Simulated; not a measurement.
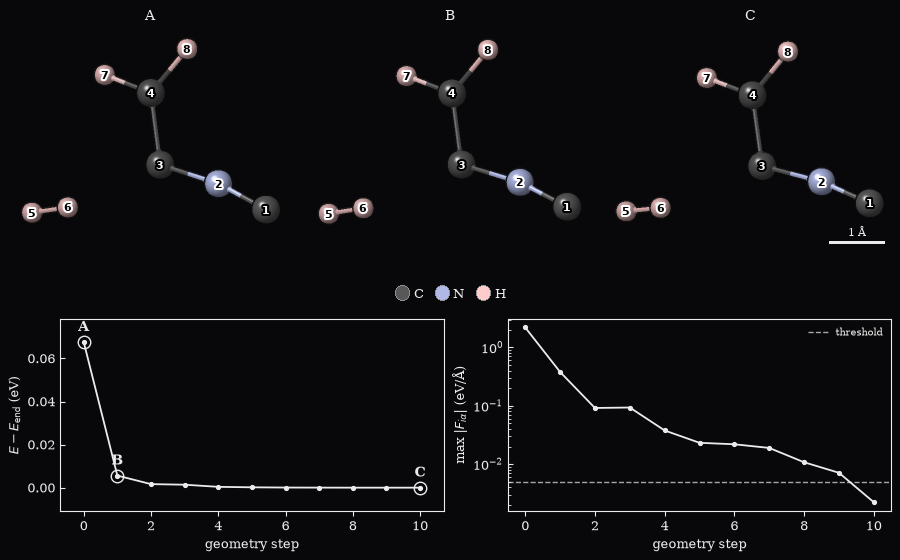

Frames of a relaxation of C₃H₄N (charge −1), marked on the history of the run. A ball-and-stick model, seen at a tilt.



The calculation used an electronic-structure code, RKS PBE0-D4/def2-TZVPD.

Input file:
```yaml
crystal:
  periodic: [false, false, false]
  atoms:
    - {symbol: C, position_ang: [0.304883, 2.715439, 0.240829]}
    - {symbol: N, position_ang: [0.187117, 1.526445, 0.160029]}
    - {symbol: C, position_ang: [0.004781, 0.198956, -0.135161]}
    - {symbol: C, position_ang: [0.196242, -0.692218, 0.873781]}
    - {symbol: H, position_ang: [-0.687883, -1.843108, -2.156955]}
    - {symbol: H, position_ang: [-0.520763, -1.192006, -1.718062]}
    - {symbol: H, position_ang: [0.062492, -1.773452, 0.685293]}
    - {symbol: H, position_ang: [0.490331, -0.414137, 1.911667]}
basis:
  gaussian: {orbitals: def2-TZVPD}
total_charge: -1
hamiltonian: {xc: pbe0, dispersion: d4}
relax: {f_tol: 0.005, max_steps: 200}
```

Command:
```bash
dft run in.yaml --threads 2 --pin off --events-out ev --progress --plain --max-ram 4352MiB
```

**What happens along the run?**

The energy falls by 0.068 eV in 10 geometry steps. Largest force component: 2.2 eV/Å at the start, 0.0022 eV/Å at the end. The atom that moves furthest after the best rigid fit is H6 (0.16 Å). By element the largest moves are H 0.16 Å, C 0.14 Å, N 0.08 Å. Near-neighbour distances that change, for instance: H5–H6 0.803 → 0.766 Å, C1–N2 1.198 → 1.173 Å, C3–C4 1.360 → 1.343 Å, C4–H7 1.106 → 1.089 Å. Among the angles between lasting bonds that change: N2–C3–C4 117.1° → 114.9°. The run took 37 s on 2 threads of Arm Neoverse V1 (shared host). From step 0 to 1: H6 moves most (0.10 Å), energy −0.062 eV. From step 1 to 10: C1 moves most (0.08 Å), energy −0.006 eV.
